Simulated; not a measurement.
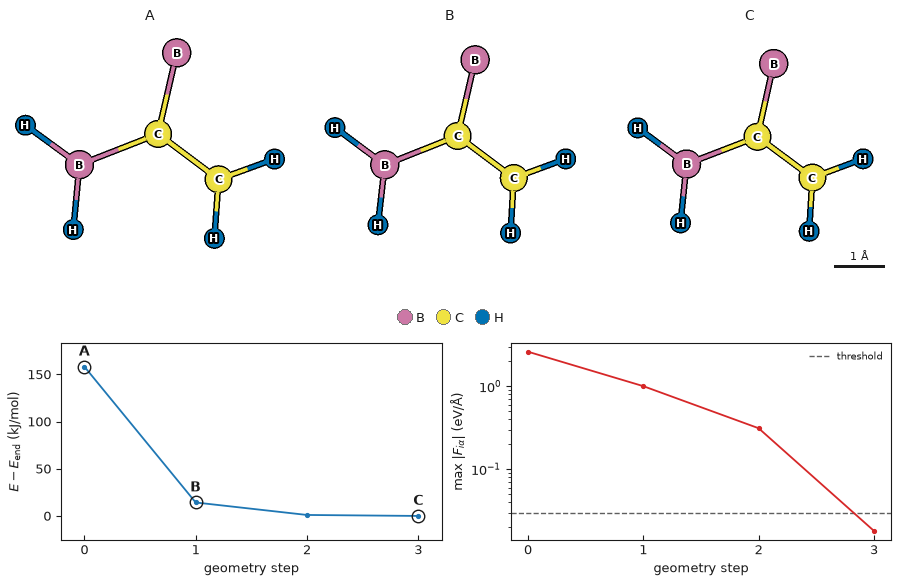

Frames of a relaxation of C2H4B2, marked on the history of the run. Style: ball-and-stick. Shown at a tilt.



Computed with RKS PBE-D4/def2-SVP.

Input file:
```yaml
crystal:
  periodic: [false, false, false]
  atoms:
    - {symbol: B, position_ang: [-1.312427, 1.771420, -0.570321]}
    - {symbol: C, position_ang: [-0.327215, 0.428771, -0.143319]}
    - {symbol: C, position_ang: [0.923778, 0.823390, 0.609837]}
    - {symbol: B, position_ang: [-0.658737, -1.236180, -0.500148]}
    - {symbol: H, position_ang: [1.183304, 1.987240, 0.874829]}
    - {symbol: H, position_ang: [1.735098, -0.004201, 0.989299]}
    - {symbol: H, position_ang: [0.215924, -2.168740, -0.094150]}
    - {symbol: H, position_ang: [-1.759723, -1.601700, -1.166026]}
basis:
  gaussian: {orbitals: def2-SVP}
hamiltonian: {xc: pbe, dispersion: d4}
relax: {f_tol: 0.03, max_steps: 250}
```

Command:
```bash
dft run in.yaml --threads 2 --pin off --events-out ev --progress --plain --max-ram 4352MiB
```

> Describe the path.

After 3 geometry steps the energy has fallen by 158.3 kJ/mol. Largest force component: 2.6 eV/Å at the start, 0.018 eV/Å at the end. H8 moves most after the best rigid fit: 0.25 Å. By element the largest moves are H 0.25 Å, B 0.23 Å, C 0.13 Å. Among the contacts that change: C2–B4 1.735 → 1.561 Å, B1–C2 1.719 → 1.550 Å, C2–C3 1.513 → 1.369 Å, B4–H8 1.338 → 1.215 Å. The run took 5 s on 2 threads of Arm Neoverse V2 (shared host). From step 0 to 1: H8 moves most (0.20 Å), energy −144.0 kJ/mol. From step 1 to 3: B1 moves most (0.08 Å), energy −14.3 kJ/mol.

| step | E − E(0), kJ/mol | largest force component, eV/Å |
| --- | --- | --- |
| 0 | 0.00 | 2.6216 |
| 1 | -143.99 | 1.0075 |
| 2 | -157.21 | 0.3131 |
| 3 | -158.25 | 0.0181 |
